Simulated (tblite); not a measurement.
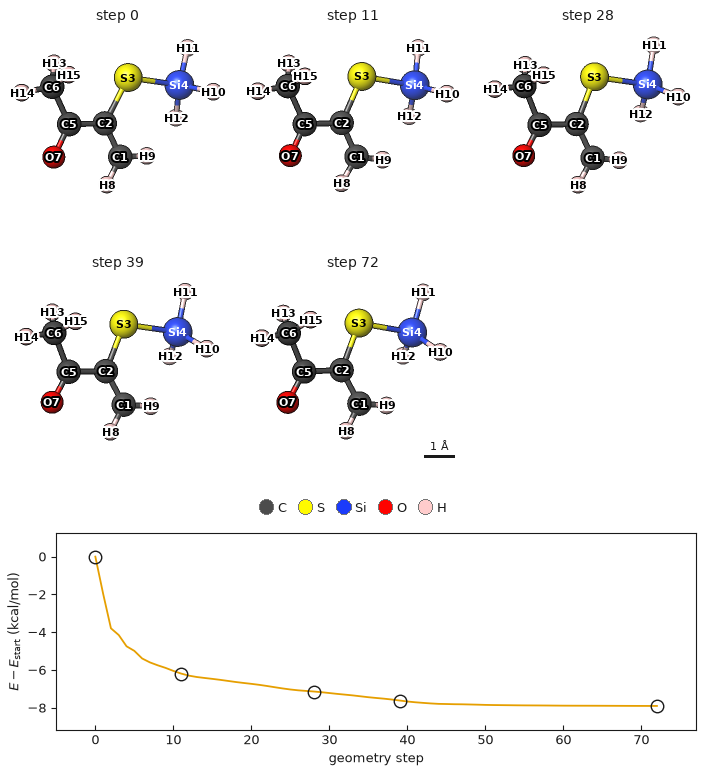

Frames of a relaxation of C$_{4}$H$_{8}$OSSi, marked on the history of the run. The picture is a ball-and-stick view, seen at a tilt.

Computed with tblite, GFN2-xTB geometry optimisation, gas phase. 

> Describe the path.

The largest move after the best rigid fit is that of H10, 0.53 Å. By element the largest moves are H 0.53 Å, C 0.18 Å, S 0.17 Å, O 0.16 Å, Si 0.08 Å. Some distances before and after: C5–O7 1.265 → 1.208 Å, C2–S3 1.803 → 1.766 Å, Si4–H10 1.485 → 1.458 Å, C2–C5 1.475 → 1.498 Å. Among the angles between lasting bonds that change: S3–Si4–H11 108.7° → 100.8°, H10–Si4–H11 105.6° → 113.2°, C2–S3–Si4 112.4° → 106.0°. Groups turn about S3–Si4 by about 25°. After 72 geometry steps the energy has fallen by 7.90 kcal/mol. Cost: 0.51 s on 1 thread of Arm Neoverse V1 (shared host). From step 0 to 11: H11 moves most (0.16 Å), energy −6.19 kcal/mol. From step 11 to 28: H11 moves most (0.19 Å), energy −0.95 kcal/mol. From step 28 to 39: H12 moves most (0.20 Å), energy −0.48 kcal/mol. From step 39 to 72: H13 moves most (0.14 Å), energy −0.29 kcal/mol.
